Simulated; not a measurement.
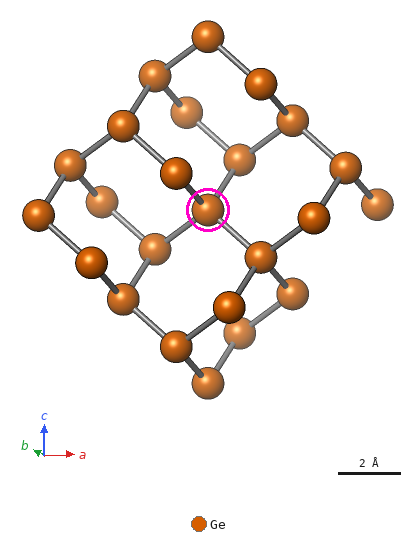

Perfect Ge. Style: ball-and-stick. Shown: the atoms within 6.0 Å of one point, in a slice 5.0 Å thick across the line of sight, slightly off an axis.

All numbers below come from an electronic-structure code, DFT, PBEsol, PAW, plane waves. (plane-wave cutoff 420 eV; k-point mesh 1 × 1 × 1; mesh shifted by (0.25, 0.25, 0.25); no spin polarisation) Fermi-Dirac smearing of 0.01 eV. A uniform background neutralises the charged cell. The axes drawn are those of the host's conventional cell.

A germanium atom is replaced by indium at the ringed place, in charge state −1. The supercell has 64 sites, and the atoms are relaxed at the host's cell.

How do the neighbours respond?

In the host the Ge atom has 4 Ge at 2.46 Å; the In atom ends with 4 Ge at 2.55 Å. Of the host's atoms, a germanium atom moves furthest from its site, by 0.09 Å.

The relaxed defect, seen from the same direction:

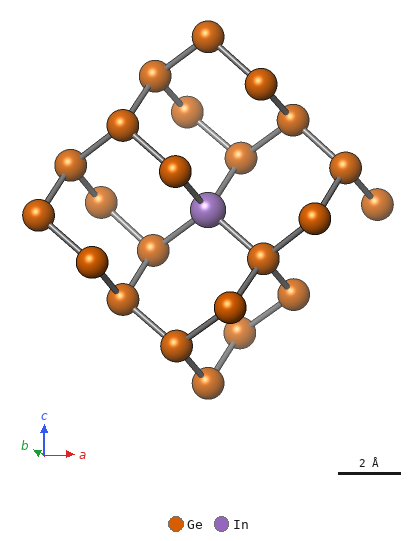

Limits of the set-up: the cell is charged, on a uniform background, and energies carry no finite-size correction.

Cost: the PBEsol relaxation behind this (64 atoms in its input) took 4.8 s of wall time on one NVIDIA GB200 GPU, with 8 threads of Arm Neoverse V2. The machine was shared, and the program was a development build.
